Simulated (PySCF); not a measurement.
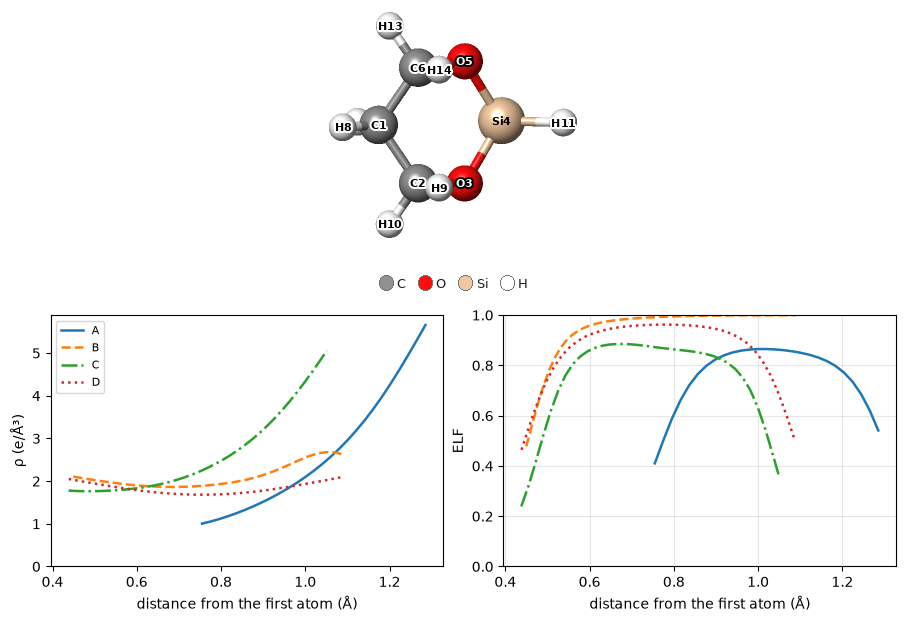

C₃H₈O₂Si. Total electron density and ELF along straight lines between neighbouring atoms. The curves leave out the atomic cores. The structure is drawn too.

Geometry: GFN2-xTB.

The calculation used PBE0/pcSseg-1, SCF density, gas phase, non-relativistic (PySCF).

```xyz
14

C     1.1775    0.0680   -0.3099
C     0.3505    1.3236   -0.0525
O    -0.9942    1.1598   -0.4121
Si   -1.7876   -0.2496   -0.1916
O    -0.6960   -1.4104    0.1612
C     0.6327   -1.1108    0.4898
H     1.1214   -0.1757   -1.3725
H     2.2163    0.2491   -0.0347
H     0.4100    1.5940    1.0104
H     0.7375    2.1609   -0.6439
H    -2.6930   -0.1019    0.9447
H    -2.3941   -0.6039   -1.4620
H     1.2202   -2.0132    0.2875
H     0.6981   -0.8904    1.5635
```

> Which curve belongs to which contact (C–C, C–H, C–O and Si–O)? The first atom named is at distance zero.

Curve A: Si–O (1.63 Å): the density is about 1.2 e/Å³ at the midpoint; the ELF peaks at about 0.85 between the atoms: a polar covalent bond. Curve B: C–H (1.09 Å): the density is about 2 e/Å³ at the midpoint; the ELF climbs to about 1 towards the hydrogen, as it does in any bond to H; an ordinary covalent bond to hydrogen. Curve C: C–O (1.40 Å): ρ at the midpoint is about 2 e/Å³, with its minimum of 1.8 e/Å³ about 0.5 Å from C; the ELF peaks at about 0.90 between the atoms (a polar covalent bond). Curve D: C–C (1.53 Å): the density is about 1.7 e/Å³ at the midpoint; the ELF peaks at about 0.95 between the atoms (a covalent bond).

Run time: the PBE0/pcSseg-1 NMR shielding run behind this (14 atoms in its input) took 16 s (wall time) on one thread of Arm Neoverse V2, with a peak memory of 0.71 GiB. The host was shared with other jobs.
